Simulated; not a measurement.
System: EuS, space group Fm-3m, 2 atoms in the cell, rocksalt type.

```cif
data_structure
_symmetry_space_group_name_H-M 'P 1'
_symmetry_Int_Tables_number 1
_cell_length_a 4.2122
_cell_length_b 4.2122
_cell_length_c 4.2122
_cell_angle_alpha 60.000
_cell_angle_beta 60.000
_cell_angle_gamma 60.000
_cell_volume 52.85
loop_
_atom_site_label
_atom_site_type_symbol
_atom_site_fract_x
_atom_site_fract_y
_atom_site_fract_z
_atom_site_occupancy
Eu1 Eu 0.50000 0.50000 0.50000 1
S1 S 0.00000 0.00000 0.00000 1
```

DFT PBEsol+U, scalar-relativistic, plane waves, PAW, Ueff = 6 eV on Eu f, spin-polarised, 8×8×8 k mesh, Gaussian smearing of 0.05 eV.

How will the Eu f shell be filled?

Counting eigenvalues over 0.6 as filled, Eu has 7 filled f states (f⁷), 7 up and 0 down; the eigenvalues sum to 7.0.

Spin-orbit coupling is left out, which matters for Eu. Open shells can settle in several states, and this one need not be the lowest.

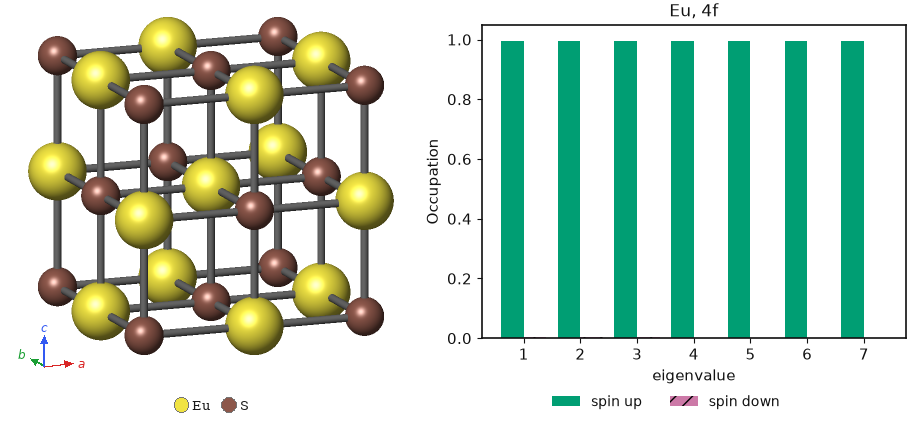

Eigenvalues of the local occupation matrix of the f shell (Löwdin-orthogonalised atomic projectors). The structure is drawn too.

The PBEsol+U single point behind this (2 atoms in its input) took 1.7 s of wall time on 4 threads of Arm Neoverse V1, with a peak memory of 0.4 GiB. The command was `dft run input.yaml --threads 4 --pin off --max-ram 9216MiB --backend cpu --events-out ev --progress --plain --runs-dir out`. The host was shared, and the program was a development build.
